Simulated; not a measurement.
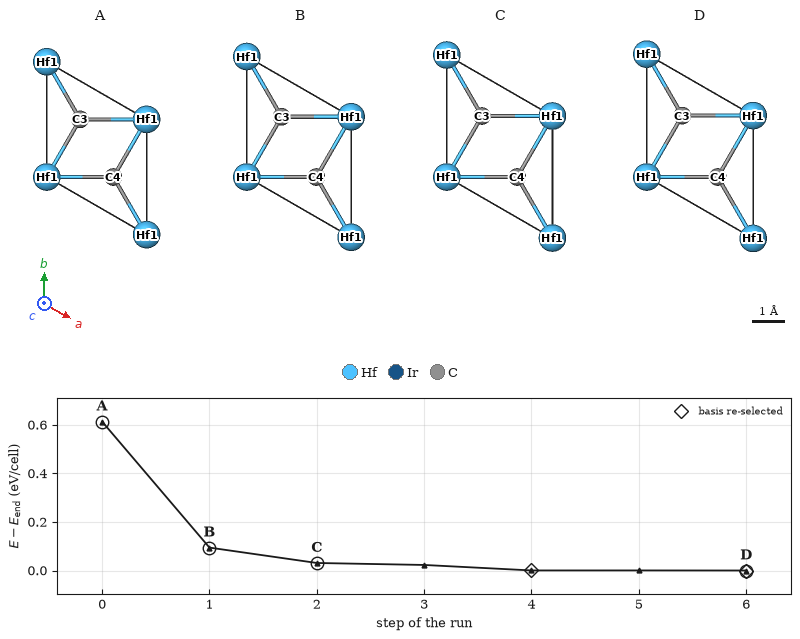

Frames of a relaxation of a crystal of HfIrC$_{2}$ (a generated structure, set up in P6/mmm) (coarse preliminary run), marked on the history of the run. Style: ball-and-stick. Shown: the cell of the calculation, along the c axis.

Theory: DFT PBE, scalar-relativistic, plane waves, PAW. Set-up: plane-wave cutoff 420 eV; k-point mesh 6 × 6 × 4; occupations gaussian; smearing width 0.1 eV; no spin polarisation; cell and atoms relaxed; force threshold 0.04 eV/Å; at most 70 steps.

**Describe the path.**

After 4 accepted moves (6 points after the start) the energy has fallen by 0.613 eV per cell of the calculation. All forces vanish by symmetry, so only the cell relaxes. Pressure: 20.24 GPa at the start and −0.05 GPa at the end. The SCF was repeated twice at an unchanged geometry on a basis and grid sized afresh for the cell, which shifted the energy by 22.6 meV per cell of the calculation at most. The atoms keep their places relative to the cell (all moves are under 0.005 Å). The volume changes by +14.8 %, with a = b 3.679 → 3.922 Å (+6.6 %), c 5.077 → 5.130 Å (+1.0 %). Some distances before and after: C–Hf 2.124 → 2.264 Å, Hf–Ir 2.539 → 2.565 Å. The space group stays P6/mmm (No. 191). The run took 19 s on 1 thread of Arm Neoverse V2, on a shared host, peak memory 0.37 GiB. Energy changes below include the shifts from bases selected anew. From step 0 to 1: volume +13.6 %, energy −0.519 eV per cell of the calculation. From step 1 to 2: volume +0.7 %, energy −63.4 meV per cell of the calculation. From step 2 to 6: volume +0.4 %, energy −31.0 meV per cell of the calculation.
